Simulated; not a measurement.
CH4···CH2O2 (SMILES C.OC=O)

```xyz
10

C     0.0193   -0.0828   -1.9472
H     0.1794   -1.1192   -1.6497
H     0.4034    0.0647   -2.9561
H     0.5413    0.5806   -1.2582
H    -1.0477    0.1405   -1.9336
O     0.5395    0.8192    1.6502
C    -0.3348   -0.1715    1.8466
O    -0.4097   -0.8329    2.8382
H     1.0816    0.8872    2.4506
H    -0.9723   -0.2857    0.9592
```

Geometry: PBE0-D4/def2-TZVP.

Level of theory: RKS PBE0-D4/def2-TZVPPD.

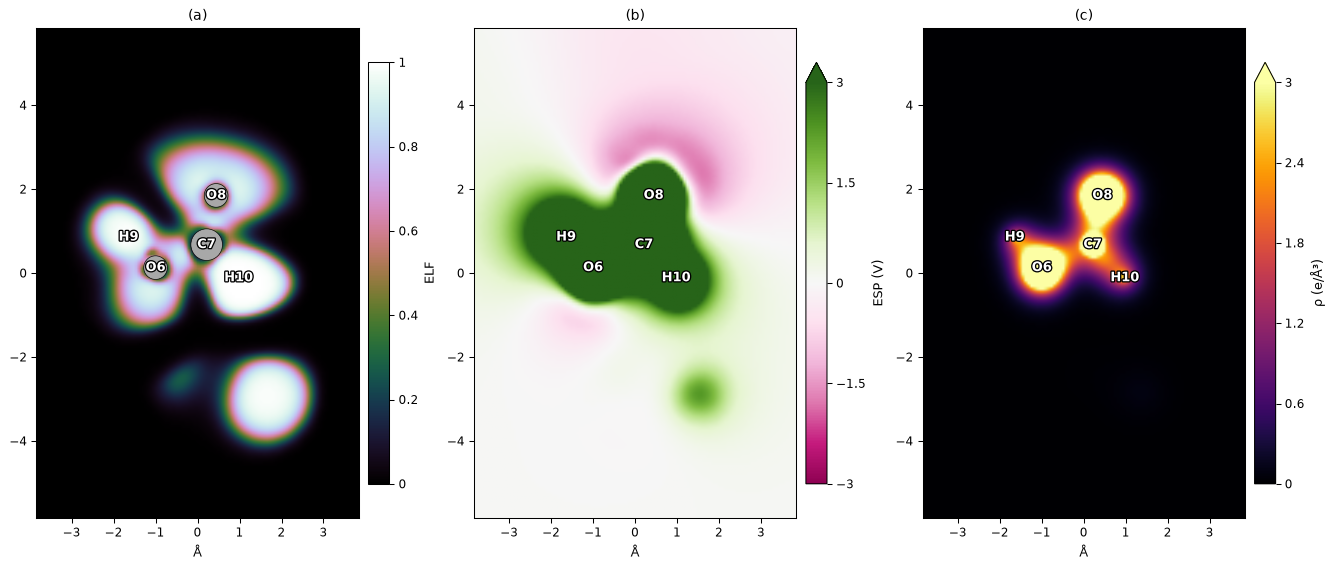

Figure 1. (a) ELF; (b) molecular electrostatic potential; (c) total electron density on the plane of atoms O6, C7 and H10. Grey discs cover the atomic cores in the ELF map.

Q: Read the bonding off the picture.

A: The section cuts through O, C and H sites. C–O (1.19 Å): ρ is about 3.5 e/Å³ halfway; the ELF peaks at about 0.85 between the atoms (a multiple bond). O–H (0.97 Å): the density is about 3.8 e/Å³ at the midpoint; the ELF climbs to about 1 towards the hydrogen, as it does in any bond to H: an ordinary covalent bond to hydrogen. C–O (1.34 Å): ρ at the midpoint is about 2.5 e/Å³; the ELF peaks at about 0.90 between the atoms; a shared but strongly polarised pair. C–H (1.10 Å): ρ at the midpoint is about 2.1 e/Å³; the ELF climbs to about 1 towards the hydrogen; an ordinary covalent bond to hydrogen. The ELF also peaks beside O6 and O8, away from the bonds: lone-pair regions. Outside the dense part of the complex the potential is most negative (−1.8 V) near O8.

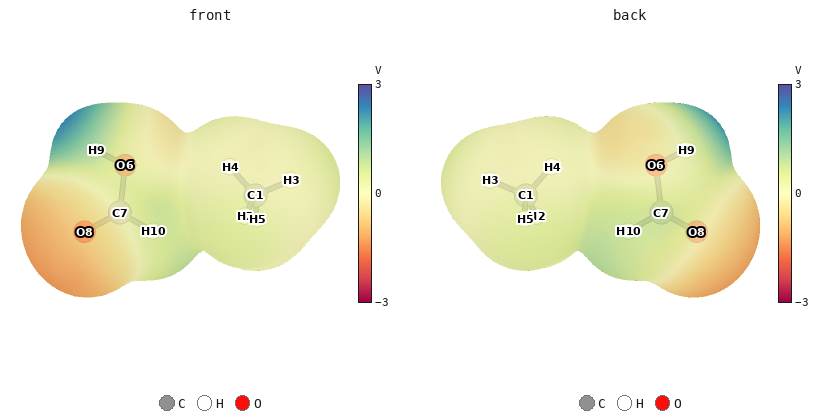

Figure 2. The molecular electrostatic potential painted on the density surface at 0.001 e/bohr³, seen from the front and from behind; red is negative and blue positive.

Q: Which sites attract a positive test charge, and which a negative one?

A: A positive charge is drawn to the negative regions and a negative charge to the positive ones. The most negative region (about −1.3 V, or −30 kcal/mol for a unit charge) lies over O8, the most positive (about +2.3 V, or +53 kcal/mol for a unit charge) over H9. O8 is a likely acceptor of a hydrogen bond.

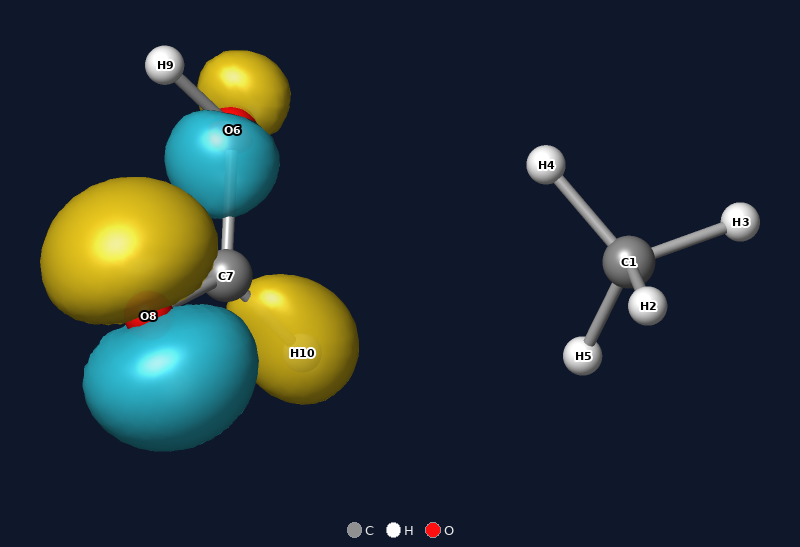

Figure 3. The HOMO at ±0.2 Å⁻³ᐟ² (yellow and cyan are the two phases), seen at a tilt.

Q: Describe this orbital and give its energy.

A: By Hirshfeld shares it lies mainly on O8 (about 70 %), C7 (about 10 %), O6 (about 10 %) and H10 (about 5 %); largely a lone pair of O8. Its energy is −8.58 eV.

Cost: the PBE0-D4/def2-TZVPPD run behind this (10 atoms in its input) needed 0.8 s (wall time) on 4 threads of AMD EPYC 9R45. Command: `dft run in.yaml --threads 4 --pin off --events-out ev --progress --plain --max-ram 9574MiB`. The host was shared with other jobs. The program was a development build.
